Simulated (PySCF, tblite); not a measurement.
# C7H10BrN: geometry, infrared bands and NMR shifts

Aim: predict the infrared bands and NMR shifts of C7H10BrN (`C/C(CBr)=C(/C)CC#N`).

Computed with tblite 0.8.0 and PySCF 2.14.0, with density-fitted response routines of our own, on a single molecule in the gas phase. Atoms are numbered from 0 throughout.

### Step 1. The molecule as given

19 atoms, charge 0, multiplicity 1; geometry from: force field or distance geometry start.

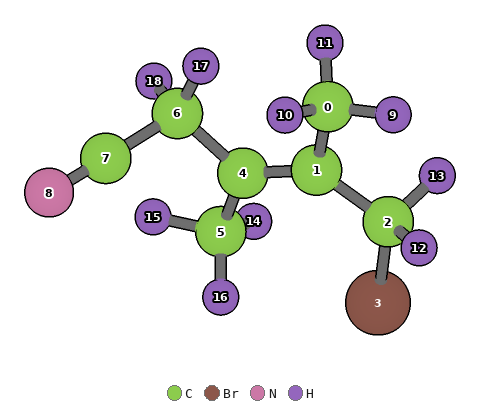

As it starts; carbon green, bromine brown, nitrogen pink, hydrogen purple, atoms numbered.

### Step 2. Relaxing the molecule with GFN2-xTB

What the job is given:

```
{"job": {"kind": "relax", "xc": "GFN2-xTB", "basis": "xTB"}, "charge": 0, "multiplicity": 1}
C     -1.176600    -1.517500     0.224400
C     -0.831000    -0.045500     0.103500
C     -1.900100     0.894800     0.410700
Br    -1.529500     2.760600     0.277600
C      0.399000     0.220000    -0.223400
C      0.910000     1.608100    -0.388200
C      1.342900    -0.925900    -0.488200
C      2.485400    -0.875500     0.422400
N      3.387700    -0.858900     1.136500
H     -2.253200    -1.589700     0.596200
H     -0.557400    -2.051000     0.950000
H     -1.163600    -2.044700    -0.722300
H     -2.453400     0.625600     1.378700
H     -2.698700     0.679100    -0.380100
H      0.460400     2.181000    -1.214900
H      1.998800     1.456400    -0.675700
H      0.943800     2.140400     0.591200
H      0.856900    -1.906500    -0.505400
H      1.769000    -0.741800    -1.500400
```

Started as:

```bash
OMP_NUM_THREADS=1 python probes_run.py task.json out
```

This one command runs all jobs of the session in turn.

The log of the run:

```text
step      E/eV     max force
  0    -734.75036    2.971
  1    -735.13882    2.223
  2    -735.10789    5.920
  3    -735.32387    0.939
  4    -735.38602    0.985
  5    -735.44640    1.013
  6    -735.47713    0.278
  7    -735.49015    0.335
  8    -735.50639    0.355
  9    -735.51349    0.180
 10    -735.51855    0.180
 11    -735.52247    0.183
 12    -735.52606    0.171
 13    -735.52913    0.161
 14    -735.53181    0.160
 15    -735.53395    0.113
 16    -735.53541    0.090
 17    -735.53632    0.077
 18    -735.53693    0.063
 19    -735.53735    0.048
 20    -735.53766    0.040
 21    -735.53793    0.048
 22    -735.53821    0.051
 23    -735.53848    0.045
 24    -735.53869    0.037
 25    -735.53884    0.026
 26    -735.53896    0.027
 27    -735.53909    0.026
 28    -735.53926    0.036
 29    -735.53943    0.035
 30    -735.53960    0.036
 31    -735.53977    0.036
 32    -735.53994    0.032
 33    -735.54013    0.032
 34    -735.54035    0.035
 35    -735.54061    0.049
 36    -735.54093    0.052
 37    -735.54124    0.042
 38    -735.54149    0.038
 39    -735.54168    0.037
 40    -735.54184    0.035
 41    -735.54203    0.039
 42    -735.54227    0.044
 43    -735.54254    0.046
 44    -735.54289    0.048
 45    -735.54336    0.075
 46    -735.54400    0.087
 47    -735.54471    0.077
 48    -735.54537    0.060
 49    -735.54593    0.062
 50    -735.54645    0.058
 51    -735.54696    0.060
 52    -735.54731    0.079
 53    -735.54739    0.150
 54    -735.54770    0.037
 55    -735.54787    0.043
 56    -735.54828    0.071
 57    -735.54863    0.061
 58    -735.54911    0.062
 59    -735.54972    0.099
 60    -735.55142    0.168
 61    -735.55431    0.254
 62    -735.55910    0.322
 63    -735.55954    0.318
 64    -735.55528    1.291
 65    -735.56954    0.460
 66    -735.57233    0.365
 67    -735.57696    0.326
 68    -735.57964    0.605
 69    -735.58425    0.143
 70    -735.58762    0.128
 71    -735.59970    0.277
 72    -735.60697    0.507
 73    -735.62246    0.482
 74    -735.62920    0.871
 75    -735.65659    0.351
 76    -735.66886    0.661
 77    -735.68568    0.470
 78    -735.70532    1.037
 79    -735.71967    0.730
 80    -735.72895    0.435
 81    -735.71753    1.419
 82    -735.74578    0.444
 83    -735.75018    0.202
 84    -735.75738    0.181
 85    -735.76135    0.161
 86    -735.76379    0.192
 87    -735.76760    0.274
 88    -735.77214    0.176
 89    -735.77530    0.180
 90    -735.77751    0.314
 91    -735.78095    0.241
 92    -735.78368    0.106
 93    -735.78595    0.098
 94    -735.78767    0.106
 95    -735.78901    0.109
 96    -735.78991    0.125
 97    -735.79072    0.137
 98    -735.79172    0.129
 99    -735.79314    0.108
100    -735.79493    0.114
101    -735.79675    0.107
102    -735.79831    0.110
103    -735.79970    0.091
104    -735.80124    0.078
105    -735.80287    0.085
106    -735.80401    0.063
107    -735.80468    0.060
108    -735.80516    0.046
109    -735.80561    0.053
110    -735.80606    0.047
111    -735.80642    0.039
112    -735.80657    0.030
113    -735.80669    0.024
114    -735.80681    0.024
115    -735.80689    0.021
116    -735.80695    0.025
117    -735.80699    0.020
118    -735.80703    0.017
119    -735.80707    0.014
120    -735.80711    0.016
121    -735.80715    0.019
122    -735.80720    0.018
123    -735.80726    0.015
124    -735.80732    0.019
125    -735.80736    0.021
126    -735.80741    0.016
127    -735.80745    0.017
128    -735.80750    0.015
129    -735.80755    0.014
130    -735.80759    0.020
131    -735.80762    0.013
132    -735.80764    0.014
133    -735.80767    0.013
134    -735.80771    0.017
135    -735.80777    0.025
136    -735.80784    0.020
137    -735.80790    0.020
138    -735.80795    0.017
139    -735.80798    0.017
140    -735.80801    0.016
141    -735.80803    0.008
```

Relaxation path: (not every step is listed) (the energy doesn't fall at every step)

| step | energy from step 0 (eV) | largest force (eV/Å) |
| --- | --- | --- |
| 0 | 0.0000 | 2.9708 |
| 1 | -0.3885 | 2.2228 |
| 2 | -0.3575 | 5.9200 |
| 3 | -0.5735 | 0.9393 |
| 4 | -0.6357 | 0.9848 |
| 5 | -0.6960 | 1.0129 |
| 6 | -0.7268 | 0.2781 |
| 7 | -0.7398 | 0.3351 |
| 8 | -0.7560 | 0.3553 |
| 20 | -0.7873 | 0.0401 |
| 32 | -0.7896 | 0.0319 |
| 44 | -0.7925 | 0.0485 |
| 56 | -0.7979 | 0.0714 |
| 68 | -0.8293 | 0.6054 |
| 80 | -0.9786 | 0.4352 |
| 92 | -1.0333 | 0.1061 |
| 104 | -1.0509 | 0.0784 |
| 116 | -1.0566 | 0.0252 |
| 128 | -1.0571 | 0.0151 |
| 136 | -1.0575 | 0.0202 |
| 137 | -1.0575 | 0.0198 |
| 138 | -1.0576 | 0.0170 |
| 139 | -1.0576 | 0.0171 |
| 140 | -1.0576 | 0.0158 |
| 141 | -1.0577 | 0.0078 |

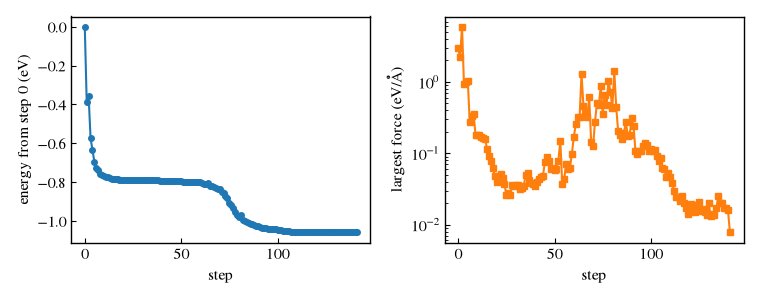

Energy and largest force along the relaxation.

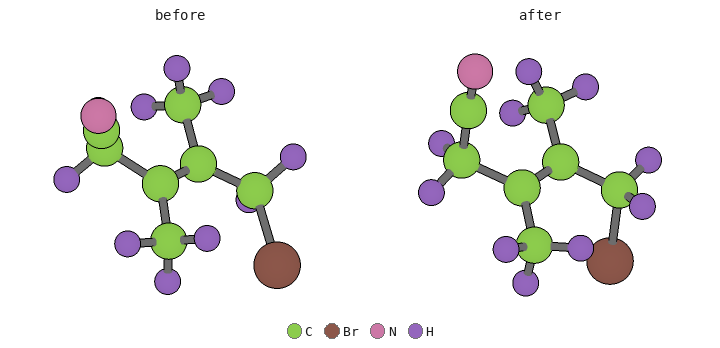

Before and after, at one scale.

Distances of close pairs at the start and the end, largest changes first:

| bond | before (Å) | after (Å) | change (Å) |
| --- | --- | --- | --- |
| C2–Br3 | 1.907 | 1.983 | +0.076 |
| C2–H12 | 1.147 | 1.089 | -0.058 |
| C2–H13 | 1.144 | 1.087 | -0.057 |
| C0–H9 | 1.141 | 1.087 | -0.054 |
| C5–H15 | 1.136 | 1.088 | -0.049 |
| C1–C4 | 1.300 | 1.338 | +0.038 |
| C1–C2 | 1.457 | 1.490 | +0.033 |
| C5–H16 | 1.115 | 1.088 | -0.027 |

The end geometry stands in the next job.

### Step 3. Infrared spectrum with GFN2-xTB

What the job is given:

```
{"job": {"kind": "ir", "xc": "GFN2-xTB", "basis": "xTB"}, "charge": 0, "multiplicity": 1}
C     -1.162280    -1.528936     0.250024
C     -0.735129    -0.088645     0.185280
C     -1.758801     0.925437     0.563753
Br    -2.492419     1.844798    -1.032596
C      0.479571     0.277147    -0.241217
C      0.930481     1.700553    -0.348234
C      1.489002    -0.765872    -0.670433
C      2.077655    -1.374543     0.497277
N      2.525699    -1.837174     1.441698
H     -2.098574    -1.634435     0.791761
H     -0.410598    -2.134293     0.753876
H     -1.310291    -1.932766    -0.753315
H     -1.358075     1.726151     1.183489
H     -2.621716     0.477584     1.050714
H      0.559829     2.143044    -1.274881
H      2.016169     1.764197    -0.350026
H      0.558701     2.306128     0.476090
H      1.016204    -1.550615    -1.267945
H      2.284768    -0.308509    -1.262778
```

The log of the run:

```text
mode    cm-1     km/mol
  1     -20.0      2.51
  2      43.0      7.68
  3      56.0      7.19
  4      76.0      1.52
  5     104.1      1.21
  6     116.9      0.15
  7     174.6      1.81
  8     280.6      6.62
  9     335.2     12.71
 10     362.1      1.37
 11     397.4      4.82
 12     420.4      1.75
 13     476.4      2.62
 14     480.3      0.39
 15     572.5      3.27
 16     624.7      2.53
 17     766.1      4.21
 18     862.7      0.47
 19     902.1      3.33
 20     948.6      7.33
 21     991.8      3.92
 22    1015.4      4.22
 23    1019.4      5.56
 24    1038.4      6.57
 25    1077.0     10.81
 26    1114.1      1.82
 27    1176.4      2.34
 28    1206.4     19.85
 29    1216.7     46.13
 30    1249.9      4.98
 31    1279.1     36.94
 32    1405.4      1.89
 33    1410.4     15.47
 34    1422.7     10.67
 35    1436.0      0.77
 36    1472.0     12.15
 37    1483.0      4.27
 38    1493.6      1.74
 39    1499.3      6.78
 40    1693.2     14.62
 41    2409.1    238.19
 42    2955.0      6.73
 43    2978.1      7.91
 44    2982.9      9.21
 45    2984.5     22.49
 46    2989.5      3.91
 47    3016.9      4.31
 48    3024.0      8.56
 49    3025.2     27.79
 50    3039.2     16.46
 51    3047.8     20.33
```

The strongest bands and the atoms that carry them (share of the mass-weighted mode):

| cm⁻¹ | km/mol | atoms |
| --- | --- | --- |
| 1206 | 19.9 | C4 27 %, C1 19 %, H12 18 %, H17 14 % |
| 1217 | 46.1 | H13 52 %, H12 18 % |
| 1279 | 36.9 | C4 29 %, C1 22 %, C6 17 %, H18 12 % |
| 2409 | 238.2 | C7 60 %, N8 39 % |
| 2984 | 22.5 | H14 77 %, H12 12 % |
| 3025 | 27.8 | H16 83 % |
| 3039 | 16.5 | H15 88 % |
| 3048 | 20.3 | H9 91 % |

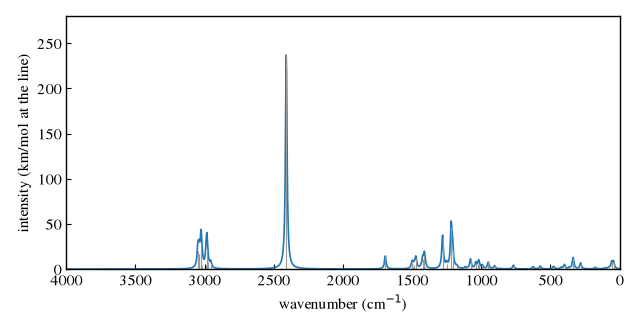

The infrared spectrum from these modes, unscaled. Lines are broadened to a width of 14 cm⁻¹ (Lorentzian).

### Step 4. Shielding tensors: PBE0/pcSseg-1

The job, as its differences from that of step 3:

```diff
@@ -1,2 +1,2 @@
-{"job": {"kind": "ir", "xc": "GFN2-xTB", "basis": "xTB"}, "charge": 0, "multiplicity": 1}
+{"job": {"kind": "nmr", "xc": "PBE0", "basis": "pcSseg-1"}, "charge": 0, "multiplicity": 1}
 C     -1.162280    -1.528936     0.250024
```

Method: GIAO PBE0/pcSseg-1 NMR shielding, non-relativistic, gas phase.

The log of the run:

```text
coarse grid: 73432 points
cycle   1  E = -2900.5581795869  dE = -1.283e-01  |g| = 8.289e-01  |ddm| = 4.108e+00
cycle   2  E = -2900.4377730214  dE =  1.204e-01  |g| = 9.637e-01  |ddm| = 1.195e+00
cycle   3  E = -2900.5843001044  dE = -1.465e-01  |g| = 4.696e-01  |ddm| = 9.653e-01
cycle   4  E = -2900.6294175823  dE = -4.512e-02  |g| = 7.516e-02  |ddm| = 3.173e-01
cycle   5  E = -2900.6305340075  dE = -1.116e-03  |g| = 2.286e-02  |ddm| = 9.097e-02
cycle   6  E = -2900.6306480094  dE = -1.140e-04  |g| = 9.586e-03  |ddm| = 2.887e-02
cycle   7  E = -2900.6306695598  dE = -2.155e-05  |g| = 1.903e-03  |ddm| = 9.611e-03
cycle   8  E = -2900.6306703840  dE = -8.242e-07  |g| = 6.000e-04  |ddm| = 2.648e-03
final grid: 156248 points
cycle   9  E = -2900.6307079064  dE =  3.205e-08  |g| = 9.067e-04  |ddm| = 3.476e-03
cycle  10  E = -2900.6307074386  dE =  4.677e-07  |g| = 1.687e-03  |ddm| = 2.280e-03
cycle  11  E = -2900.6307080880  dE = -6.494e-07  |g| = 2.902e-04  |ddm| = 1.439e-03
cycle  12  E = -2900.6307081068  dE = -1.882e-08  |g| = 3.488e-05  |ddm| = 2.634e-04
cycle  13  E = -2900.6307081071  dE = -2.783e-10  |g| = 7.815e-06  |ddm| = 3.553e-05
converged SCF energy = -2900.6307081071

GIAO shielding tensors (ppm)
atom      isotropic    diamagn.    paramagn.     s11        s22        s33       span
  0 C      164.176     248.270     -84.094    146.380    160.427    185.722     39.343
  1 C       44.273     261.554    -217.282    -63.602     45.105    151.315    214.917
  2 C      137.014     245.320    -108.306    110.010    144.661    156.371     46.361
  3 Br    2226.088    3123.225    -897.137   1472.395   2169.305   3036.566   1564.171
  4 C       46.645     262.143    -215.499    -65.383     55.968    149.349    214.732
  5 C      162.786     247.003     -84.218    148.585    156.519    183.253     34.668
  6 C      161.531     249.019     -87.488    151.166    156.966    176.461     25.295
  7 C       65.720     261.491    -195.772    -52.117    -43.073    292.349    344.466
  8 N      -29.856     340.018    -369.874   -206.839   -182.533    299.803    506.643
  9 H       30.009      30.553      -0.545     25.126     29.753     35.146     10.020
 10 H       29.153      31.637      -2.484     23.665     29.282     34.512     10.848
 11 H       29.417      30.094      -0.678     26.435     26.908     34.906      8.471
 12 H       27.078      30.483      -3.404     22.400     25.862     32.973     10.572
 13 H       27.814      30.198      -2.384     21.579     27.137     34.726     13.147
 14 H       28.978      29.048      -0.070     23.887     29.447     33.600      9.713
 15 H       29.972      30.041      -0.069     24.932     29.457     35.527     10.594
 16 H       29.480      30.902      -1.422     25.178     29.412     33.849      8.671
 17 H       28.730      29.961      -1.231     25.643     27.824     32.724      7.081
 18 H       29.041      28.991       0.050     24.786     28.443     33.894      9.108
```

Run time: 84 s. Hardware: 1 thread of Arm Neoverse N1, shared host; peak memory 0.96 GiB.

Shifts follow as δ = σ(reference) − σ, with reference shieldings (ppm) from runs at the same level and on the same kind of geometry: 1H TMS 31.72, 13C TMS 186.9, 15N NH3 267.7, 79Br HBr 2622. The references are single molecules in the gas phase, so shifts against H2O, NH3, PH3, H3PO4 or CFCl3 are not on the usual liquid scales and can be off by tens of ppm. Atoms listed in one row are averaged.

| atoms | environment | σ (ppm) | δ (ppm) | δ scaled to CDCl3 |
| --- | --- | --- | --- | --- |
| C1 | fully substituted alkene carbon | 44.3 | 142.7 | 137.3 |
| C4 | fully substituted alkene carbon | 46.6 | 140.3 | 135.0 |
| C7 | nitrile carbon | 65.7 | 121.2 | 116.4 |
| C2 | allylic sp3 CH2 bonded to Br | 137.0 | 49.9 | 31.9 |
| C6 | allylic sp3 CH2 | 161.5 | 25.4 | 22.9 |
| C5 | allylic methyl carbon | 162.8 | 24.1 | 21.6 |
| C0 | allylic methyl carbon | 164.2 | 22.7 | 20.3 |
| H12, H13 | hydrogen on an allylic sp3 CH2 bonded to Br | 27.45 | 4.27 | 4.13 |
| H17, H18 | hydrogen on an allylic sp3 CH2 | 28.89 | 2.83 | 2.77 |
| H14, H15, H16 | hydrogen on an allylic methyl carbon | 29.48 | 2.24 | 2.22 |
| H9, H10, H11 | hydrogen on an allylic methyl carbon | 29.53 | 2.19 | 2.17 |
| Br3 | bromine bonded to C | 2226 | 396 | – |
| N8 | nitrile nitrogen | -29.9 | 297.6 | – |

The scaled column applies a straight-line fit of computed shieldings to shifts measured in CDCl3, with any fitted terms for Cl, Br or S neighbours (root-mean-square error 0.16 ppm for H, 1.9 ppm for C).

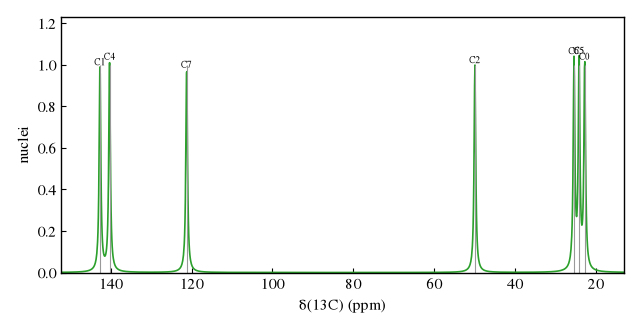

13C lines at the computed shifts, without couplings. Lines are broadened to a width of 0.48 ppm (Lorentzian).

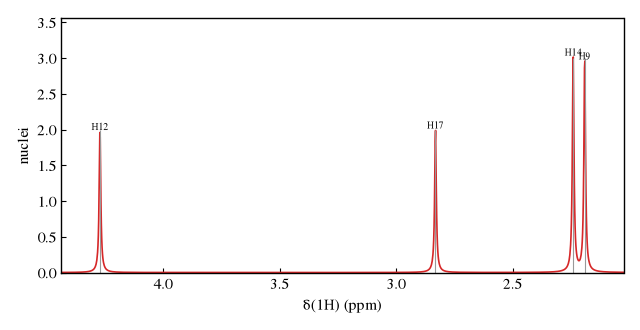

1H lines at the computed shifts, without couplings. Lines are broadened to a width of 0.01 ppm (Lorentzian).

The run also stored atomic charges by several schemes (e):

| atoms | Mulliken | IAO | Hirshfeld | ESP fit |
| --- | --- | --- | --- | --- |
| C0 | -0.16 | -0.43 | -0.12 | -0.42 |
| C1 | -0.27 | 0.00 | 0.00 | 0.29 |
| C2 | -0.13 | -0.28 | -0.04 | -0.77 |
| Br3 | -0.18 | -0.09 | -0.06 | -0.08 |
| C4 | -0.31 | 0.02 | 0.02 | 0.15 |
| C5 | -0.14 | -0.43 | -0.12 | -0.52 |
| C6 | -0.14 | -0.30 | -0.04 | -0.44 |
| C7 | 0.07 | 0.14 | 0.09 | 0.42 |
| N8 | -0.25 | -0.25 | -0.23 | -0.48 |

ESP fit charges:

C0 -0.42; C1 0.29; C2 -0.77; Br3 -0.08; C4 0.15; C5 -0.52; C6 -0.44; C7 0.42; N8 -0.48; H9 0.14; H10 0.12; H11 0.13; H12 0.29; H13 0.31; H14 0.16; H15 0.17; H16 0.15; H17 0.17; H18 0.20

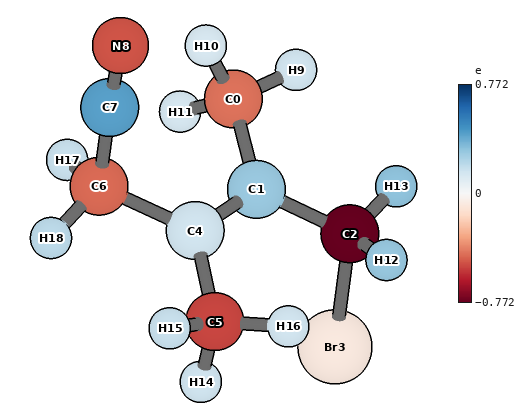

ESP fit charges, as colours on the atoms.

Mayer bond orders: C0–C1 1.11, C1–C2 1.08, C2–Br3 0.99, C1–C4 1.73, C4–C5 1.12, C4–C6 1.07, C6–C7 1.00, C7–N8 3.04.

### Step 5. Summary of results

```
                                                              quantity                                            value
                             strongest single infrared mode (GFN2-xTB)                            2409 cm⁻¹, 238 km/mol
                                          zero-point energy (GFN2-xTB)                                    94.6 kcal/mol
                                13C shifts against TMS (PBE0/pcSseg-1)  142.7, 140.3, 121.2, 49.9, 25.4, 24.1, 22.7 ppm
1H shifts against TMS (PBE0/pcSseg-1, means over atoms taken as alike)                       4.27, 2.83, 2.24, 2.19 ppm
                               79Br shifts against HBr (PBE0/pcSseg-1)                                          396 ppm
                                15N shifts against NH3 (PBE0/pcSseg-1)                                        297.6 ppm
```

What this shows: Over 141 steps the energy fell by 1.058 eV; of the close pairs, C2–Br3 changed most, 1.907 to 1.983 Å. The lowest mode is slightly imaginary (20i cm⁻¹), a soft motion within the noise of the Hessian, so the minimum is not strictly shown. The strongest single mode, at 2409 cm⁻¹, moves mainly C7 and N8. Unscaled tight-binding wavenumbers are off by several per cent, some by more. Its intensities can rank the bands wrongly. C2 stands next to heavy halogen, whose spin-orbit shielding this run leaves out, so the computed shift lies too far downfield, most of all for carbon beside Br or I. H12, H13 (mean) (hydrogen on an allylic sp3 CH2 bonded to Br) lies farthest downfield among hydrogen, at 4.27 ppm; its carbon carries Br, an electronegative neighbour. At PBE0/pcSseg-1: Shielding is most anisotropic at Br3 (span 1564 ppm, paramagnetic term -897 ppm). Spin-orbit coupling is left out, which matters for shieldings and couplings at and beside the heavy atoms.
